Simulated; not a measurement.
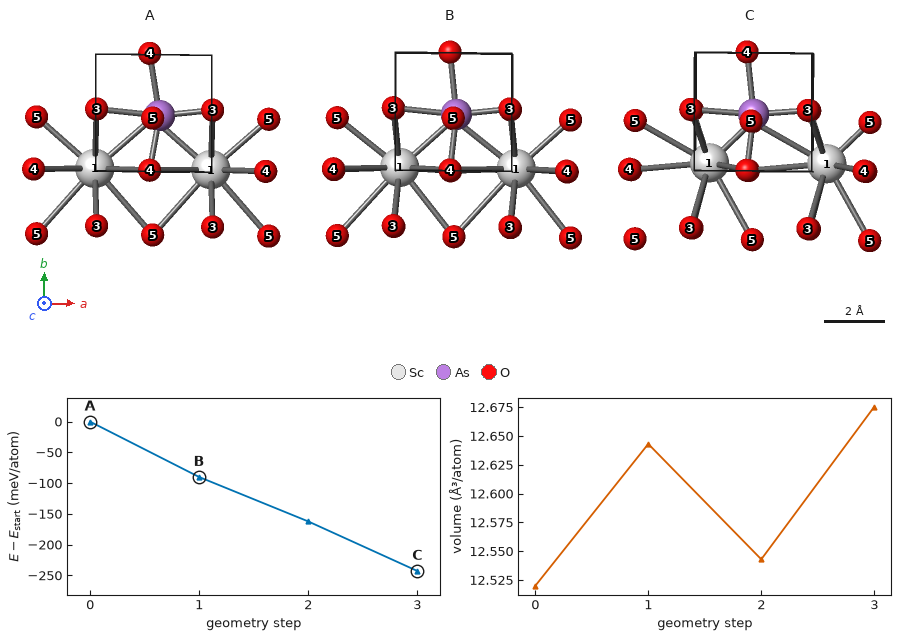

Frames of a relaxation of a crystal of ScAsO3 (built on the cubic perovskite type) (coarse preliminary run), marked on the history of the run. A ball-and-stick model of the cell of the calculation, seen along the c axis.

Theory: DFT PBE, scalar-relativistic, plane waves, PAW.

Input
```yaml
crystal:
  lattice:
    - [3.9259377846, -0.0208087374, 0.0378540781]
    - [-0.0208087374, 3.9527949066, -0.0489060336]
    - [0.0378540781, -0.0489060336, 4.0349814455]
  atoms:
    - { symbol: Sc, position: [-0.0087719268, 0.0216659946, 0.013210704] }
    - { symbol: As, position: [0.5488563027, 0.4792435412, 0.4681079685] }
    - { symbol: O, position: [0.0064567879, 0.5306257842, 0.5129737828] }
    - { symbol: O, position: [0.4637383122, 0.0111280985, 0.5152316721] }
    - { symbol: O, position: [0.4897205241, 0.4573365815, -0.0095241274] }
basis:
  ecutwfc: 420
kpoints:
  mp_grid: { grid: [6, 6, 6] }
hamiltonian:
  xc: pbe
scf:
  occupations: { method: gaussian, width: 0.1 }
output:
  forces: true
  stress: true
  eigenvalues: true
relax:
  adjacent_minimum: "off"
  f_tol: 0.015
  max_steps: 120
  cell: { stress_tol: 0.15 }
```

Launched with:
```bash
dft run input.yaml --threads 1 --pin off --max-ram 2560MiB --backend cpu --events-out ev --progress --plain --runs-dir out
```

**Describe the path.**

The run was cut off at its time limit before the relaxation converged, so the last structure is only a point on the way. The largest move relative to the cell is that of Sc1, 0.59 Å along [2 1 −1]. By element the largest moves are Sc 0.59 Å, As 0.24 Å, O 0.19 Å. The drawn cell changes as follows: a 3.926 → 3.970 Å (+1.1 %), b 3.953 → 4.000 Å (+1.2 %), c 4.035 → 3.992 Å (−1.1 %), α 91.4° → 90.9°, β 88.9° → 90.5°, γ 90.6° → 90.3°; the volume changes by +1.2 %. Among the contacts that change: Sc1–O5 2.961 → 3.612 Å, Sc1–O4 2.870 → 3.512 Å, Sc1–O5 (another image) 2.595 → 2.038 Å, Sc1–O4 (another image) 2.709 → 2.200 Å. Among the angles between lasting bonds that change: Sc1–O3–Sc1 177.3° → 152.0°, Sc1–O4–Sc1 94.8° → 112.5°, Sc1–O3–As2 80.0° → 97.6°. The space group stays P1 (No. 1). After 3 geometry steps the energy has fallen by 243 meV per atom. The largest force component goes from 1.6 to 1 eV/Å. The pressure goes from −1.73 to 7.11 GPa. From step 0 to 1: Sc1 moves most (0.20 Å), volume +1.0 %, energy −90.0 meV per atom. From step 1 to 3: Sc1 moves most (0.39 Å), volume +0.3 %, energy −153 meV per atom.

The PBE cell relaxation behind this (5 atoms in its input) was stopped at its time limit after 1.8 min of wall time on one thread of Arm Neoverse V1, with a peak memory of 0.48 GiB. The host was shared with other jobs. The program was a development build.
